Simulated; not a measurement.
A series of calculations on C₂H₆BFS

### Relaxation

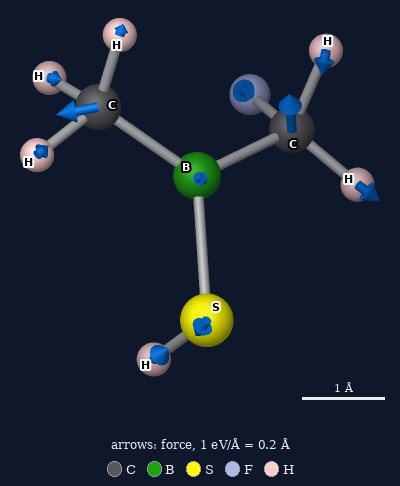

Starting geometry of C$_{2}$H$_{6}$BFS with the computed forces as blue arrows. A ball-and-stick model, seen at a tilt.

The run was meant to prepare an end point of a later path (torsion) calculation, from a guessed geometry; whether the relaxed structure still is that end point isn't judged here.

Computed with RKS PBE-D4/6-31G* in the program.

The input:
```yaml
crystal:
  periodic: [false, false, false]
  atoms:
    - { symbol: C, position_ang: [-1.0545, 0.8276, -0.3796] }
    - { symbol: B, position_ang: [0.1085, -0.1527, -0.3299] }
    - { symbol: S, position_ang: [1.2042, -0.3654, -1.8391] }
    - { symbol: C, position_ang: [0.4491, -0.9845, 0.9874] }
    - { symbol: F, position_ang: [0.6325, -0.1475, 2.0284] }
    - { symbol: H, position_ang: [-0.9783, 1.6613, 0.3933] }
    - { symbol: H, position_ang: [-1.1081, 1.3674, -1.3812] }
    - { symbol: H, position_ang: [-2.0159, 0.3442, -0.2304] }
    - { symbol: H, position_ang: [2.1088, 0.6649, -1.3392] }
    - { symbol: H, position_ang: [1.2494, -1.6641, 0.8681] }
    - { symbol: H, position_ang: [-0.5303, -1.6083, 1.2428] }
basis:
  gaussian: { orbitals: "6-31G*" }
hamiltonian:
  xc: pbe
  dispersion: d4
relax:
  f_tol: 0.015
  max_steps: 40
```

Command:
```bash
dft run input.yaml --threads 1 --pin off --max-ram 2048MiB --backend cpu --events-out ev --progress --plain --runs-dir out
```

Is this structure relaxed? If not, where do the atoms go?

Answer. It isn't relaxed: the largest force vector, on C4, is 3.68 eV/Å. The final displacements have little in common with the starting forces (cosine between the two patterns 0.13). The energy falls by 29.9 kcal/mol in 16 geometry steps. The largest force component goes from 3.4 to 0.011 eV/Å. The forces were under the threshold at step 14 (counted from 0), but the run went on from there. The largest move after the best rigid fit is that of H9, 1.62 Å. By element the largest moves are H 1.62 Å, F 1.10 Å, S 0.34 Å, B 0.22 Å, C 0.21 Å. Some distances before and after: S3–H9 1.459 → 1.364 Å, C4–H11 1.189 → 1.111 Å, B2–S3 1.877 → 1.809 Å, C4–F5 1.348 → 1.405 Å. Among the angles between lasting bonds that change: B2–S3–H9 90.4° → 99.4°, B2–C4–H11 106.0° → 110.8°, H6–C1–H7 104.6° → 109.0°. Among other motions, groups turn about B2–S3 by about 90°, B2–C4 by about 60°.

### Relaxation

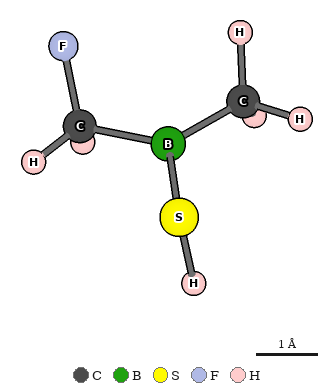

This is the input geometry for a relaxation of C2H6BFS. Style: ball-and-stick. Shown at a tilt.

The run was meant to prepare an end point of a later path (torsion) calculation, from a guessed geometry; whether the relaxed structure still is that end point isn't judged here.

Method: RKS PBE-D4/6-31G* in the program.

Input file:
```yaml
crystal:
  periodic: [false, false, false]
  atoms:
    - { symbol: C, position_ang: [-1.0545, 0.8276, -0.3796] }
    - { symbol: B, position_ang: [0.1085, -0.1527, -0.3299] }
    - { symbol: S, position_ang: [1.2042, -0.3654, -1.8391] }
    - { symbol: C, position_ang: [0.4491, -0.9845, 0.9874] }
    - { symbol: F, position_ang: [0.6325, -0.1475, 2.0284] }
    - { symbol: H, position_ang: [-0.9783, 1.6613, 0.3933] }
    - { symbol: H, position_ang: [-1.1081, 1.3674, -1.3812] }
    - { symbol: H, position_ang: [-2.0159, 0.3442, -0.2304] }
    - { symbol: H, position_ang: [0.31053, -1.39782, -2.35406] }
    - { symbol: H, position_ang: [1.2494, -1.6641, 0.8681] }
    - { symbol: H, position_ang: [-0.5303, -1.6083, 1.2428] }
basis:
  gaussian: { orbitals: "6-31G*" }
hamiltonian:
  xc: pbe
  dispersion: d4
relax:
  f_tol: 0.015
  max_steps: 40
```

Launched with:
```bash
dft run input.yaml --threads 1 --pin off --max-ram 2048MiB --backend cpu --events-out ev --progress --plain --runs-dir out
```

**What does the optimiser find from here?**

The energy falls by 29.7 kcal/mol in 18 geometry steps. The largest force component goes from 3.4 to 0.013 eV/Å. The atom that moves furthest after the best rigid fit is S3 (1.01 Å). Largest moves by element: S 1.01 Å, H 0.99 Å, F 0.75 Å, B 0.25 Å, C 0.14 Å. Among the contacts that change: S3–H9 1.459 → 1.361 Å, C4–H11 1.189 → 1.111 Å, B2–S3 1.877 → 1.812 Å, C4–F5 1.348 → 1.406 Å. Bond angles that change, for instance: B2–S3–H9 90.4° → 98.0°, B2–C4–H11 106.0° → 110.8°, H6–C1–H7 104.6° → 109.5°. Among other motions, groups turn about B2–S3 by about 85°, B2–C4 by about 55°.

The structure at the end:

```xyz
11

C    -0.9382    0.8393   -0.4500
B     0.0311   -0.3895   -0.3426
S     0.7412   -1.2549   -1.7671
C     0.4205   -0.9793    1.0809
F    -0.1115   -0.2001    2.1231
H    -0.6366    1.6222    0.2689
H    -1.0353    1.2807   -1.4548
H    -1.9452    0.5186   -0.1160
H     0.1780   -0.4996   -2.7486
H     1.5206   -1.0394    1.2168
H     0.0425   -2.0178    1.1952
```

The end point in the same view:

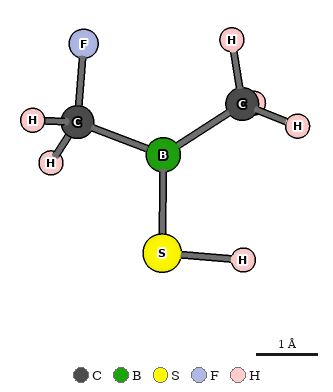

### Path

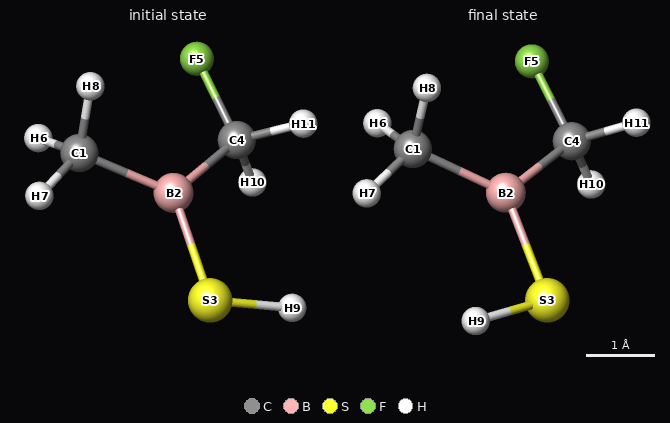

The two relaxed end points of a path for C2H6BFS. A ball-and-stick model, seen at a tilt.

All numbers below come from RKS PBE-D4/6-31G*.

Settings: 7 movable images; climbing image; force threshold 0.05 eV/Å; iteration limit 58.

Start:
```xyz
11

C    -1.1115    1.0220   -0.3254
B     0.1251    0.0584   -0.3538
S     1.0992   -0.0790   -1.8715
C     0.5222   -0.7991    0.9200
F    -0.3316   -0.5503    2.0071
H    -1.0129    1.7212    0.5258
H    -1.2843    1.6003   -1.2467
H    -2.0207    0.4316   -0.1037
H     2.0254   -0.9916   -1.4589
H     1.5650   -0.5849    1.2369
H     0.4894   -1.8857    0.6908
```

End:
```xyz
11

C    -0.9070    0.8898   -0.4097
B     0.2857   -0.1110   -0.2182
S     1.4701   -0.5458   -1.5184
C     0.4953   -0.8491    1.1737
F    -0.4185   -0.3931    2.1399
H    -0.9638    1.5789    0.4521
H    -0.8926    1.4717   -1.3451
H    -1.8534    0.3140   -0.3768
H     0.9621    0.2376   -2.5080
H     1.5224   -0.7033    1.5687
H     0.3649   -1.9469    1.0624
```

Q: What barrier does the band find between them, and by what path?

A: The highest point, image 4, lies 0.62 eV above the start and 0.61 eV above the end; the end is at +0.02 eV relative to the start. The motion is a rotation about the B2–S3 bond by about 180°. No bond forms or breaks between the ends. Among the angles between lasting bonds that change up to the highest image: B2–S3–H9 99.4° → 92.4°, S3–B2–C4 119.9° → 115.0°. The band converged in 26 iterations. The largest component of the band force went from 1000 to 0.037 eV/Å. The climbing image converged on the top of the path. Its vibrational analysis gives one imaginary mode (458i cm⁻¹), as a transition state must have.

Energies of the converged images:

```json
{"image": "0", "path (Å)": "0.00", "E (eV)": "0.000"}
{"image": "1", "path (Å)": "0.63", "E (eV)": "0.002"}
{"image": "2", "path (Å)": "1.27", "E (eV)": "0.050"}
{"image": "3", "path (Å)": "1.90", "E (eV)": "0.385"}
{"image": "4", "path (Å)": "2.54", "E (eV)": "0.625"}
{"image": "5", "path (Å)": "3.20", "E (eV)": "0.393"}
{"image": "6", "path (Å)": "3.87", "E (eV)": "0.072"}
{"image": "7", "path (Å)": "4.53", "E (eV)": "0.018"}
{"image": "8", "path (Å)": "5.20", "E (eV)": "0.018"}
```

The geometry at the top of the path:

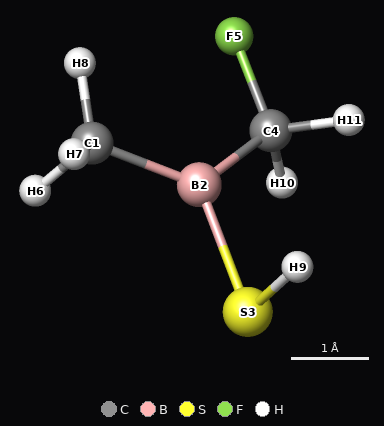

Wall times: PBE-D4/6-31G* relaxation (2 runs, 11 atoms), 66 to 72 s each; PBE-D4/6-31G* vibrational analysis, 2.1 min; PBE-D4/6-31G* path search (11 atoms), 9.4 min. They ran on one thread of Arm Neoverse V1. The times give a sense of scale, and aren't a controlled comparison. The hosts were shared, and the program was a development build.
